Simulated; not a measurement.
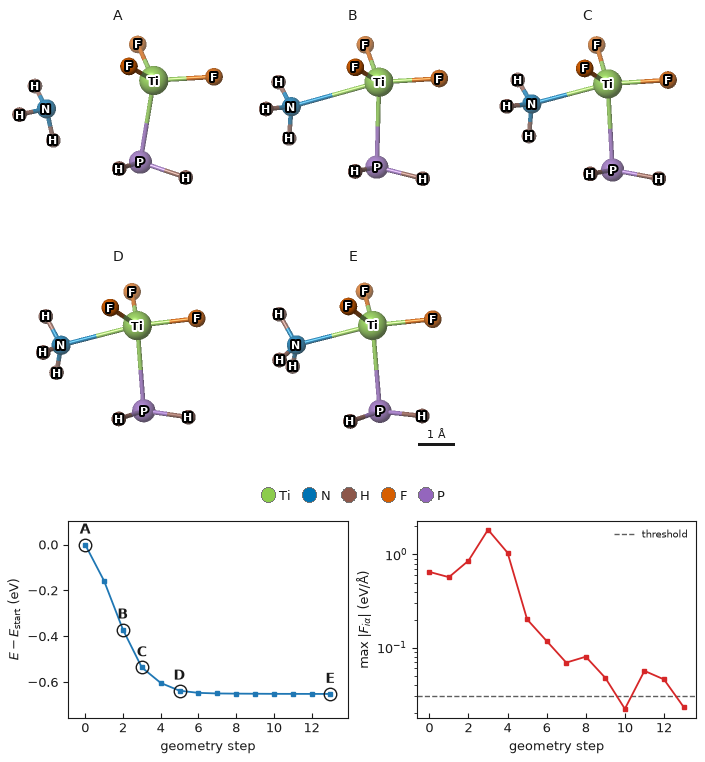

Frames of a relaxation of TiPNH5F3, marked on the history of the run. Style: ball-and-stick. Shown from a free direction.

The run was meant to prepare an end point of a later path (reaction) calculation, from a guessed geometry; whether the relaxed structure still is that end point isn't judged here.

All numbers below come from an electronic-structure code, RKS PBE0-D4/def2-SVP. Set-up: no spin polarisation; force threshold 0.03 eV/Å; at most 50 steps.

**Describe the path.**

Over 13 geometry steps the energy falls by 0.651 eV. Largest force component: 0.65 eV/Å at the start, 0.023 eV/Å at the end. The forces were under the threshold at step 10 (counted from 0), but the run went on from there. The atom that moves furthest after the best rigid fit is an H atom (0.75 Å). By element the largest moves are H 0.75 Å, Ti 0.51 Å, F 0.49 Å, N 0.46 Å, P 0.27 Å. Among the contacts that change: H–Ti 3.949 → 2.853 Å, N–Ti 3.242 → 2.288 Å, H–Ti 3.672 → 2.760 Å, H–Ti 3.535 → 2.855 Å. New bonds form, among them: N–Ti (3.24 → 2.29 Å). Bond angles that change, for instance: F–Ti–P 103.7° → 92.5°, F–Ti–P 111.7° → 117.7°, F–Ti–P 110.1° → 115.8°. From step 0 to 2: an H atom moves most (0.39 Å), energy −0.371 eV. From step 2 to 3: the Ti atom moves most (0.19 Å), energy −0.165 eV. From step 3 to 5: an F atom moves most (0.29 Å), energy −0.102 eV. From step 5 to 13: H atoms move most (0.24 Å), energy −0.014 eV.

Limits of the set-up: the start holds two separate molecules, 2.6 Å apart at their closest, whose relative position is a soft coordinate.

Time and hardware: the PBE0-D4/def2-SVP relaxation behind this (11 atoms in its input) took 43 s (wall time) on 4 threads of Arm Neoverse V2, with a peak memory of 0.37 GiB. The command was `dft run input.yaml --threads 4 --pin off --max-ram 5120MiB --backend cpu --events-out ev --progress --plain --runs-dir out`. The host was shared with other jobs. The program was a development build.
